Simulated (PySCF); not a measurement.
**Geometry relaxation, with input and output: HCl**

HCl (hydrogen chloride), SMILES Cl, computed with PBE0-D3(BJ)/def2-SVP geometry optimisation, gas phase (PySCF 2.14.0).

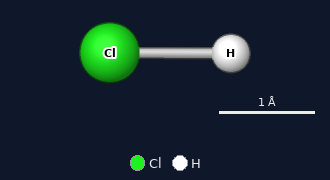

Fig. 1: The input geometry (ball-and-stick view, seen at a tilt). Bond lengths as drawn: Cl–H 1.28 Å.

### Input file
```
{"job": {"xc": "PBE0", "basis": "def2-SVP", "d3": "d3bj", "grid": 1, "kind": "geom"}, "charge": 0, "multiplicity": 1}
Cl     0.641342    -0.005505    -0.006017
H     -0.635828     0.008042    -0.022280
```

The first line tells a small driver script what to run in PySCF; the rest is the geometry in Å.

Hardware: 1 CPU thread, shared host.

Command:
```bash
OMP_NUM_THREADS=1 python <driver script> task.json out
```

### What the program printed
```
step   0  E = -460.50235980  max force = 0.005127
step   1  E = -460.50238897  max force = 0.002364
step   2  E = -460.50239747  max force = 0.000051
optimisation converged
```

### Trajectory as extended XYZ (Å, eV, eV/Å), 3 frames, from step=0 to step=2
```
2
Properties=species:S:1:pos:R:3:forces:R:3 step=0 energy=-12530.90748
Cl    0.6413   -0.0055   -0.0060    0.2636  -0.0029   0.0034
H    -0.6358    0.0080   -0.0223   -0.2636   0.0029  -0.0034
2
Properties=species:S:1:pos:R:3:forces:R:3 step=1 energy=-12530.90827
Cl    0.6473   -0.0057   -0.0057   -0.1216   0.0012  -0.0015
H    -0.6415    0.0083   -0.0225    0.1216  -0.0012   0.0015
2
Properties=species:S:1:pos:R:3:forces:R:3 step=2 energy=-12530.90850
Cl    0.6454   -0.0058   -0.0056   -0.0026   0.0000   0.0001
H    -0.6397    0.0084   -0.0227    0.0026   0.0000  -0.0001
```

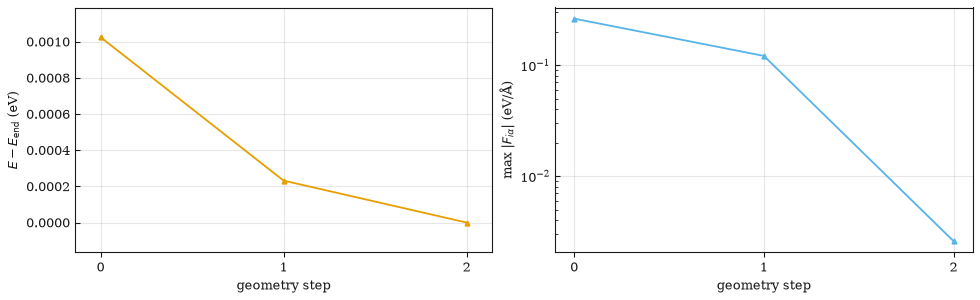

Fig. 2: Progress of the relaxation, step by step (steps are counted from 0). No atom moves by more than 0.005 Å after the best rigid fit. Among the contacts that change: Cl1–H2 1.277 → 1.285 Å. After 2 geometry steps the energy has fallen by 0.001 eV. The largest force component goes from 0.26 to 0.0026 eV/Å. (Atoms are counted from 1 in the order of the input.)

### Key numbers

- outcome: converged
- total energy: −460.502397 hartree
- dipole moment: 1.38 D
- point group: Cinfv
- peak memory: 0.23 GiB

Time and hardware: the PBE0-D3(BJ)/def2-SVP geometry optimisation behind this (2 atoms in its input) took 0.35 s on one thread of Intel Xeon 6975P-C. The machine was shared with other jobs.
